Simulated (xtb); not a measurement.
# One shape, several levels: doublet [C2H11NSSi2]+

We compute a comparison of 3 runs (GFN2-xTB, GFN0-xTB, GFN1-xTB) of doublet [C2H11NSSi2]+. 

The results are computed with xtb 6.7.1.

15 further runs of the same task are left out: 15 set aside as unsound or not needed.

**1. The system as given**

[C2H11NSSi2]+ has 17 atoms, charge +1, and is taken as a doublet. SMILES of the parent species: `NCC[SiH2]S[SiH3]`. The coordinates come from a GFN2-xTB relaxation. This is one conformer, not always the lowest. That shape belongs to the parent species and isn't relaxed for this state.

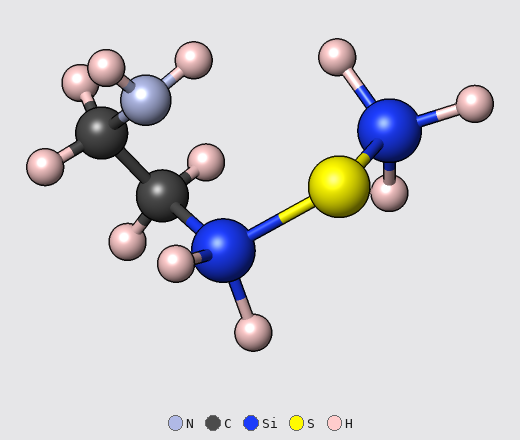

The structure, seen from a chosen angle (nitrogen light blue, carbon dark grey, silicon blue, sulfur yellow, hydrogen pink).

**2. Energy and gradient at GFN2-xTB (run 1)**

coord

```
$coord
      1.836511436956      2.898197368294     -0.627596943249  n
      3.272363140969      0.687028829869     -1.402611421481  c
      1.444676725015     -1.528353797814     -1.322581520103  c
     -1.769293878703     -0.245607704418     -2.322737968823  si
     -4.068240195617      1.214772644693      0.724804455100  s
     -3.200459061927     -1.092526261691      3.920293537320  si
      1.451555328109      2.838009591224      1.249052276594  h
      2.766559046452      4.533093925014     -0.991085763321  h
      3.882102172341      0.997529729406     -3.351391487501  h
      4.969752940631      0.343098675187     -0.246722642831  h
      1.359790227497     -2.315160167063      0.580448276440  h
      2.067738325566     -3.036752087751     -2.571709385742  h
     -1.722787718776      1.761999535862     -4.187217352423  h
     -3.224968809764     -2.415920364028     -3.275594572643  h
     -5.118039749630     -0.423563213574      5.762719817046  h
     -3.274725298625     -3.753695282173      3.208244733561  h
     -0.672496835971     -0.462132523777      4.853667064795  h
$end
```

Started as:

```sh
$ xtb coord --grad --json -c 1 -u 1 --parallel 1 > run.log 2> xtb.err
```

Log:

```text
* xtb version 6.7.1
[...]
          :  # basis functions                  53          :
[...]
          :  # electrons                        37          :
[...]
          :  Hamiltonian                  GFN2-xTB          :
[...]
          :  net charge                          1          :
          :  unpaired electrons                  1          :
[...]
   *** convergence criteria satisfied after 19 iterations ***
[...]
         ::                     SUMMARY                     ::
         :::::::::::::::::::::::::::::::::::::::::::::::::::::
         :: total energy             -19.094690512496 Eh    ::
         :: gradient norm              0.045113227685 Eh/a0 ::
         :: HOMO-LUMO gap              5.090564849224 eV    ::
         ::.................................................::
         :: SCC energy               -19.297737983283 Eh    ::
         :: -> isotropic ES            0.111342777219 Eh    ::
         :: -> anisotropic ES         -0.004083283469 Eh    ::
         :: -> anisotropic XC          0.003970578885 Eh    ::
         :: -> dispersion             -0.012698952223 Eh    ::
         :: repulsion energy           0.203047470787 Eh    ::
         :: add. restraining           0.000000000000 Eh    ::
         :: total charge               1.000000000000 e     ::
         :::::::::::::::::::::::::::::::::::::::::::::::::::::
[...]
        19        1.0151           -0.5557031             -15.1215 (HOMO)
        20                         -0.3686283             -10.0309 (LUMO)
[...]
     #   Z          covCN         q      C6AA      α(0)
     1   7          2.680    -0.255    26.631     7.664
     2   6          3.774    -0.004    20.674     6.479
     3   6          3.707    -0.162    23.802     6.974
     4  14          3.681     0.518    96.855    18.855
     5  16          1.750    -0.189   149.036    20.549
     6  14          3.642     0.495    97.730    18.958
     7   1          0.860     0.179     1.219     1.730
     8   1          0.860     0.198     1.115     1.654
     9   1          0.924     0.080     1.984     2.203
    10   1          0.923     0.096     1.818     2.108
    11   1          0.924     0.068     2.110     2.272
    12   1          0.925     0.073     2.055     2.242
    13   1          0.922    -0.003     3.106     2.756
    14   1          0.916    -0.003     3.106     2.757
[...]
          | TOTAL ENERGY              -19.094690512496 Eh   |
          | GRADIENT NORM               0.045113227685 Eh/α |
          | HOMO-LUMO GAP               5.090564849224 eV   |
           -------------------------------------------------
[...]
```

Standard error:

```text
normal termination of xtb
```

Run time: 0.038 s. Hardware: 1 thread of Arm Neoverse V1, shared host.

**3. Energy and forces at GFN0-xTB (run 2)**

.CHRG

```
1
```

.UHF

```
1
```

input.xyz

```xyz
17

N      0.97184     1.53366    -0.33211
C      1.73166     0.36356    -0.74223
C      0.76449    -0.80877    -0.69988
Si    -0.93627    -0.12997    -1.22914
S     -2.15282     0.64283     0.38355
Si    -1.69361    -0.57814     2.07453
H      0.76813     1.50181     0.66097
H      1.46400     2.39881    -0.52446
H      2.05432     0.52787    -1.77348
H      2.62988     0.18156    -0.13056
H      0.71957    -1.22513     0.30716
H      1.09420    -1.60698    -1.36089
H     -0.91166     0.93241    -2.21578
H     -1.70658    -1.27845    -1.73337
H     -2.70835    -0.22414     3.04950
H     -1.73291    -1.98637     1.69773
H     -0.35587    -0.24455     2.56845
```

Started as:

```sh
$ xtb input.xyz --grad --gfn 0 > out.txt 2> xtb.err
```

Log:

```text
* xtb version 6.7.1
[...]
          :  # basis functions                  64          :
[...]
          :  # electrons                        37          :
[...]
 Zeroth order Hamiltonian       ...        0 min,  0.001 sec ( 12.411%)
[...]
         ::                     SUMMARY                     ::
         :::::::::::::::::::::::::::::::::::::::::::::::::::::
         :: total energy             -18.539092255434 Eh    ::
         :: gradient norm              0.032077073103 Eh/a0 ::
         :: HOMO-LUMO gap              4.826930667128 eV    ::
         ::.................................................::
         :: H0 energy                -19.934791071788 Eh    ::
         :: repulsion energy           0.224931483222 Eh    ::
         :: electrostat energy         1.189136089217 Eh    ::
         :: -> Gsolv                   0.000000000000 Eh    ::
         ::    -> Gsasa                0.000000000000 Eh    ::
         ::    -> Gshift               0.000000000000 Eh    ::
         :: dispersion energy         -0.005617974097 Eh    ::
         :: short-range corr.         -0.012750781988 Eh    ::
         :: add. restraining           0.000000000000 Eh    ::
         :: total charge               1.000000000000 e     ::
         :::::::::::::::::::::::::::::::::::::::::::::::::::::
[...]
        19        1.0094           -0.4230685             -11.5123 (HOMO)
        20                         -0.2456821              -6.6853 (LUMO)
[...]
     #   Z          covCN         q      C6AA      α(0)
     1   7          2.680    -1.133    57.908    11.393
     2   6          3.774     0.256    18.714     6.239
     3   6          3.707    -0.419    33.408     8.358
     4  14          3.681     0.537   136.215    21.581
     5  16          1.750    -0.114   143.210    20.178
     6  14          3.642     0.471   138.722    21.799
     7   1          0.860     0.415     0.452     1.053
     8   1          0.860     0.458     0.386     0.974
     9   1          0.924     0.124     1.585     1.969
    10   1          0.923     0.102     1.767     2.079
    11   1          0.924     0.160     1.326     1.801
    12   1          0.925     0.186     1.172     1.693
    13   1          0.922     0.030     2.585     2.514
    14   1          0.916    -0.021     3.445     2.903
[...]
          | TOTAL ENERGY              -18.539092255434 Eh   |
          | GRADIENT NORM               0.032077073103 Eh/α |
          | HOMO-LUMO GAP               4.826930667128 eV   |
           -------------------------------------------------
[...]
```

Standard error:

```text
normal termination of xtb
```

Wall time 0.026 s (1 thread of Arm Neoverse V1, shared host).

**4. Energy and gradient at GFN1-xTB (run 3)**

Edit input.xyz of step 3 so:

```diff
@@ -1,3 +1,3 @@
 17
-
+C2H11NSSi2
 N      0.97184     1.53366    -0.33211
```

Started as:

```sh
$ xtb --json --grad --chrg 1 -u 1 --gfn 1 -- input.xyz | tee run.log
```

Log:

```text
* xtb version 6.7.1
[...]
          :  # basis functions                  64          :
[...]
          :  # electrons                        37          :
[...]
          :  Hamiltonian                  GFN1-xTB          :
[...]
          :  net charge                          1          :
          :  unpaired electrons                  1          :
[...]
   *** convergence criteria satisfied after 15 iterations ***
[...]
         ::                     SUMMARY                     ::
         :::::::::::::::::::::::::::::::::::::::::::::::::::::
         :: total energy             -20.379655380347 Eh    ::
         :: gradient norm              0.044643871579 Eh/a0 ::
         :: HOMO-LUMO gap              6.226155306192 eV    ::
         ::.................................................::
         :: SCC energy               -20.571897905993 Eh    ::
         :: -> electrostatic           0.090894698379 Eh    ::
         :: repulsion energy           0.200763509948 Eh    ::
         :: dispersion energy         -0.008520984303 Eh    ::
         :: halogen bond corr.         0.000000000000 Eh    ::
         :: add. restraining           0.000000000000 Eh    ::
         :: total charge               1.000000000202 e     ::
         :::::::::::::::::::::::::::::::::::::::::::::::::::::
[...]
        19        1.0070           -0.5916611             -16.0999 (HOMO)
        20                         -0.3628541              -9.8738 (LUMO)
[...]
          | TOTAL ENERGY              -20.379655380347 Eh   |
          | GRADIENT NORM               0.044643871579 Eh/α |
          | HOMO-LUMO GAP               6.226155306192 eV   |
           -------------------------------------------------
[...]
```

Standard error:

```text
normal termination of xtb
```

Wall time 0.042 s (1 thread of Arm Neoverse V1, shared host).

**5. The series**

| run | level | energy (Eh) | HOMO energy (eV) | LUMO energy (eV) | dispersion energy (kJ/mol) | wall time |
| --- | --- | --- | --- | --- | --- | --- |
| 1 | GFN2-xTB | -19.094691 | -15.12 | -10.03 | -33.34 | 0.038 s |
| 2 | GFN0-xTB | -18.539092 | -11.51 | -6.69 | -14.75 | 0.026 s |
| 3 | GFN1-xTB | -20.379655 | -16.10 | -9.87 | -22.37 | 0.042 s |

**6. What came out**

| quantity | value |
| --- | --- |
| run 3: total energy | -20.37966 Eh |
| run 3: HOMO energy (partly filled) | -16.10 eV |
| run 3: LUMO energy | -9.87 eV |
| run 3: dispersion energy | -22.37 kJ/mol |
| run 3: largest force on an atom | 1.430 eV/Å |

**Reading.** Force-field and semi-empirical energies have zeros of their own, so their totals don't compare. All runs together took 0.11 s, the longest 0.042 s.
